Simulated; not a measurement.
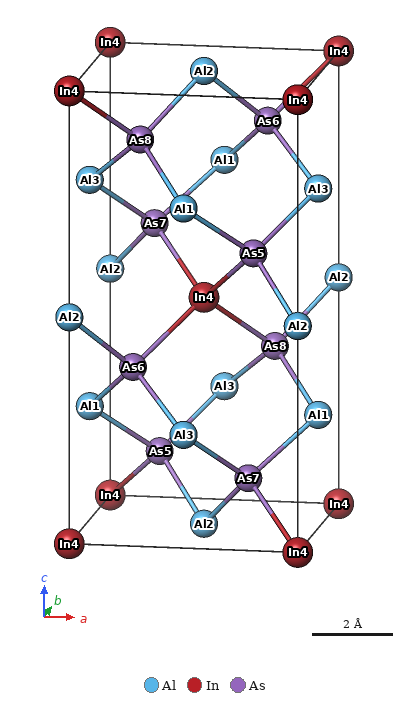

*The input geometry (ball-and-stick view of the cell 2 times as large as that of the calculation, set on its symmetry axes, seen slightly off an axis; atoms are numbered from 1 in the order of the input).*

Near neighbours in the crystal (not all of them lie inside the picture): Al has 4 As at 2.48 to 2.49 Å; In has 4 As at 2.65 Å; As has 3 Al at 2.48 to 2.49 Å and 1 In at 2.65 Å.

# Single-point calculation of Al3InAs4

The run: single-point calculation of Al3InAs4 (I-42m, 8 atoms in the cell). Method and program: DFT, PBE, plane waves, PAW, no spin polarisation.

The structure was made by a generator, so it may or may not be a known phase. Figures and captions count atoms from 1; the log counts them from 0 in places.

## The input
```yaml
crystal:
  lattice:
    - [-2.9186524995, 2.9186524995, 5.8284498041]
    - [2.9186524995, -2.9186524995, 5.8284498041]
    - [2.9186524995, 2.9186524995, -5.8284498041]
  atoms:
    - { symbol: Al, position: [0.75, 0.25, 0.5] }
    - { symbol: Al, position: [0.5, 0.5, 0.0] }
    - { symbol: Al, position: [0.25, 0.75, 0.5] }
    - { symbol: In, position: [0.0, 0.0, 0.0] }
    - { symbol: As, position: [0.8670584403, 0.3940041228, 0.0] }
    - { symbol: As, position: [0.6059958772, 0.6059958772, 0.4730543174] }
    - { symbol: As, position: [0.3940041228, 0.8670584403, 0.0] }
    - { symbol: As, position: [0.1329415597, 0.1329415597, 0.5269456826] }
basis:
  ecutwfc: 420
kpoints:
  mp_grid: { grid: [8, 8, 8] }
hamiltonian:
  xc: pbe
scf:
  occupations: { method: fermi_dirac, width: 0.2 }
output:
  forces: true
  eigenvalues: true
  stress: true
```

Machine: 1 thread of Intel Xeon @ 2.50GHz (Skylake/Cascade Lake), 128 GiB of memory available, shared host.

Run as:
```bash
dft run input.yaml --threads 1 --pin off --max-ram 2560MiB --backend cpu --events-out ev --progress --plain --runs-dir out
```

## Log
```
band count auto-derived: 53 (N_el = 82.0; filled up to band 41; 50 by the electrons, moments and atoms)
Engine: dft, x86_64-unknown-linux-gnu
Pseudopotentials: kind: paw
Pseudopotential: Al, paw, valence charge 3, recommended cutoff 420 eV (normal), Al.paw
Pseudopotential: In, paw, valence charge 13, recommended cutoff 420 eV (normal), In.paw
Pseudopotential: As, paw, valence charge 15, recommended cutoff 420 eV (normal), As.paw
Functional definition: PBE
  parameter kappa = 0.804
  parameter beta = 0.06672455060314922
  exchange = pbe_x(kappa = kappa, mu = beta*pi^2/3)
  correlation = pbe_c(beta = beta)
Crystal: 8 atoms, lattice volume = 198.599 Å³
Basis set: ecut = 420 eV, 3827 PW (Γ), exchange–correlation on 96×96×96 points (8 copies of the dense FFT grid, shifted against one another)
Bands: 53, of which v1, the nominal top of the filled ones, is band 41 counted from 1 (40 counted from 0)
Symmetry: 8 space group operations
Space group: I-42m (ITA 121), of the structure as read, at distance tolerance 5.8e-5 Å
k-points: 59 of 512 (time reversal used)
Non-local potential: Al, projectors of the file, l = 0: 2, l = 1: 2, l = 2: 1
Non-local potential: In, projectors of the file, l = 0: 2, l = 1: 2, l = 2: 2, l = 3: 2
Non-local potential: As, projectors of the file, l = 0: 2, l = 1: 2, l = 2: 3, l = 3: 1
PAW form: soft (Blöchl's): semilocal exchange-correlation on the pseudo side does not see the compensation charge
PAW one-centre angular grid: Al, 110 points (default); XC on 64 Gauss nodes
PAW one-centre angular grid: In, 590 points (default); XC on 64 Gauss nodes
PAW one-centre angular grid: As, 590 points (default); XC on 64 Gauss nodes
Initial density: superposition of atomic densities (neutral atoms: chi_scale 0, normalization atom), corrected by the library's trained network
Initial wavefunctions: pseudopotential atomic-orbital guess
Functional: x = pbe(κ = 0.804, μ = 0.2195149727645171), c = pbe(β = 0.06672455060314922)
SCF iter   1: F=—  HF=-26638.276339 eV  |F-HF|=—  |Δ(HF+E_count)|=         —  Δρ=1.99e-3  dr2=1.54e-2  ethr=1.77e-3  ⟨swp⟩=8.3  Hψ=13093  notcnv=0
preconditioner: auto → Resta (q_TF=auto, 2.354 Å⁻¹)  ε∞=3.4  [insulator: Δε(μ)=1.135 eV  Ē_g=11.045 eV  σ=0.200 eV  W_gap=0.83  n_scr=36 (ndim 8)  ℏωp=17.1 eV  f_vac=0.026  D(μ)=0.06/eV (n_scr^D=0)  ε∞_Penn≈3.4]
SCF iter   2: F=—  HF=-26638.271477 eV  |F-HF|=—  |Δ(HF+E_count)|=   4.86e-3  Δρ=9.90e-4  dr2=3.43e-3  ethr=1.87e-5  ⟨swp⟩=2.0  Hψ=4455  notcnv=0
SCF iter   3: F=—  HF=-26638.271040 eV  |F-HF|=—  |Δ(HF+E_count)|=   4.37e-4  Δρ=3.64e-4  dr2=3.66e-4  ethr=4.18e-6  ⟨swp⟩=2.0  Hψ=4366  notcnv=0
SCF iter   4: F=—  HF=-26638.271033 eV  |F-HF|=—  |Δ(HF+E_count)|=   7.58e-6  Δρ=1.40e-4  dr2=6.43e-5  ethr=4.46e-7  ⟨swp⟩=2.0  Hψ=4687  notcnv=0
SCF iter   5: F=—  HF=-26638.271048 eV  |F-HF|=—  |Δ(HF+E_count)|=   1.51e-5  Δρ=5.27e-5  dr2=7.52e-6  ethr=7.84e-8  ⟨swp⟩=3.0  Hψ=6546  notcnv=0
SCF iter   6: F=—  HF=-26638.271057 eV  |F-HF|=—  |Δ(HF+E_count)|=   9.00e-6  Δρ=1.88e-5  dr2=7.29e-7  ethr=9.17e-9  ⟨swp⟩=2.0  Hψ=5681  notcnv=0
SCF iter   7: F=-26638.271058 eV  HF=-26638.271058 eV  |F-HF|=5.28e-8  |Δ(HF+E_count)|=   1.42e-6  Δρ=2.91e-6  dr2=1.50e-8  ethr=1.22e-10  ⟨swp⟩=7.3  Hψ=13859  notcnv=0
SCF 1 converged in 7 iterations: F = -26638.271058 eV  dr2 = 1.50e-8
  greatest PAW one-centre occupation: 0.999 electrons in one spin orbital (limit 2), on the As atom at site 6 (counted from 0), in its partial waves of l = 2
SCF converged after 7 iterations
Free energy (F): -26638.271058 eV
Harris-Foulkes:  -26638.271058 eV  (|F-HF|=5.28e-8)
Internal energy: -26638.255971 eV  (E = F + TS)
E sigma→0 (E₀):  -26638.263515 eV
Entropy (-TS):   -0.015087 eV (-1.886 meV/atom)
Fermi energy:    7.147703 eV
--- Per-component energies (eV) ---
  E_band       = -1146.508732
  E_kinetic    = 722.739146
  E_local      = -9875.204731  (includes V_loc(G=0)·N_el)
  E_nonlocal   = -2283.553884
  E_hartree    = 5090.246987
  E_xc         = -649.776676
  E_vxc        = -501.237511  (∫ρ·V_xc dr)
  E_paw        = -12899.854835  (= ΣΔE_a)
  E_vpaw       = 610.254075  (= ΣTr[D̂ρ^β])
  E_aug_tail   = 0.000054  (compensation charges beyond the density's cutoff)
  E_ewald      = -6742.852032
  E_smearing   = -0.015087  (= −TS)
  E_closure    = -0.000000  (closes the sum)
  Σ components = -26638.271058   (vs F -26638.271058, Δ=0.00e0)
--- Forces (eV/Å), atoms counted from 1 ---
  atom   1  Al    -0.00000000    -0.00000000    -0.00000000
  atom   2  Al    -0.00000000     0.00000000     0.00000000
  atom   3  Al    -0.00000000     0.00000000    -0.00000000
  atom   4  In     0.00000000     0.00000000     0.00000000
  atom   5  As    -0.00166107     0.00166107    -0.00182925
  atom   6  As     0.00166107     0.00166107     0.00182925
  atom   7  As     0.00166107    -0.00166107    -0.00182925
  atom   8  As    -0.00166107    -0.00166107     0.00182925
  max |Σ_I F_I| component: 2.39e-18 eV/Å
--- Stress (GPa, compression-positive) ---
        0.001917       0.000000       0.000000
        0.000000       0.001917      -0.000000
        0.000000      -0.000000       0.002104
  P = ⅓ Tr σ = 0.0020 GPa (0.020 kbar)
--- Band table (eV; the first three rows and the last of 59) ---
  k-point 0: bands = ["-28.1772", "-28.1771", "-28.1764", "-28.1764", "-28.1673", "-28.1672", "-28.1672", "-28.1671", "-28.1650", "-28.1650", "-28.1639", "-28.1639", "-28.1501", "-28.1501", "-28.1497", "-28.1497", "-28.1495", "-28.1494", "-28.1492", "-28.1492", "-7.6988", "-7.6958", "-7.6958", "-7.5865", "-7.5822", "-5.2813", "-3.4474", "-3.4075", "-3.4075", "0.9859", "1.2068", "1.2656", "3.3262", "3.4718", "3.6195", "3.6195", "4.2893", "4.2893", "6.2664", "6.3502", "6.3502", "7.4963", "7.9687", "8.4500", "10.4673", "10.4673", "10.5137", "10.7411", "10.7411", "11.4032", "11.6168", "11.7953", "11.7953"]
  k-point 1: bands = ["-28.1771", "-28.1771", "-28.1765", "-28.1765", "-28.1673", "-28.1673", "-28.1673", "-28.1671", "-28.1650", "-28.1649", "-28.1640", "-28.1639", "-28.1501", "-28.1500", "-28.1497", "-28.1497", "-28.1495", "-28.1494", "-28.1493", "-28.1492", "-7.6996", "-7.6967", "-7.6966", "-7.5861", "-7.5820", "-5.1831", "-3.5130", "-3.4938", "-3.4352", "1.0453", "1.2522", "1.2693", "3.2566", "3.2751", "3.7053", "4.1028", "4.2126", "4.4398", "5.2747", "6.0314", "6.3150", "8.2045", "8.3500", "9.1270", "10.2783", "10.4168", "10.5345", "10.5506", "10.9203", "10.9646", "11.0408", "12.2916", "12.3874"]
  k-point 2: bands = ["-28.1770", "-28.1770", "-28.1766", "-28.1766", "-28.1673", "-28.1673", "-28.1673", "-28.1671", "-28.1650", "-28.1648", "-28.1641", "-28.1639", "-28.1501", "-28.1498", "-28.1498", "-28.1496", "-28.1496", "-28.1495", "-28.1493", "-28.1492", "-7.7025", "-7.6985", "-7.6977", "-7.5850", "-7.5814", "-4.9022", "-3.7254", "-3.6814", "-3.4681", "1.1247", "1.1949", "1.2031", "3.1233", "3.6904", "3.7755", "3.9009", "4.5213", "4.8877", "4.9337", "5.3461", "6.1845", "8.5130", "9.0871", "9.6907", "9.8277", "10.3817", "10.5609", "10.6314", "10.9028", "11.1727", "11.7186", "12.4303", "12.7991"]
  k-point 58: bands = ["-28.1776", "-28.1768", "-28.1764", "-28.1764", "-28.1677", "-28.1672", "-28.1672", "-28.1668", "-28.1652", "-28.1648", "-28.1639", "-28.1639", "-28.1504", "-28.1498", "-28.1498", "-28.1497", "-28.1497", "-28.1492", "-28.1492", "-28.1490", "-7.7028", "-7.6941", "-7.6941", "-7.5869", "-7.5821", "-4.5715", "-4.5175", "-3.4410", "-3.4410", "0.9579", "0.9961", "2.8780", "3.1664", "4.1771", "4.2208", "4.2208", "4.4221", "4.8395", "4.8395", "5.3027", "5.3027", "7.9431", "7.9431", "8.1186", "8.7475", "8.8837", "8.9890", "9.6427", "10.1538", "12.8319", "12.8319", "12.9518", "12.9518"]
```

## Key numbers

- outcome: converged
- space group (tolerance 0.01 Å): I-42m (121)
- electrons treated: 82
- free energy: −26638.2711 eV
- Fermi energy: 7.148 eV
- gap on the k-point mesh: 1.15 eV
- pressure: 0.00 GPa
- largest force (length of the vector): 0.003 eV/Å
- wall time: 49 s
- peak memory: 0.77 GiB

Settings chosen away from the usual ones: scf.occupations.method set to fermi_dirac (from gaussian); scf.occupations.width set to 0.2 (from 0.02). These settings are looser than, or depart from, a standard set-up, so the numbers are not reference values for this system.
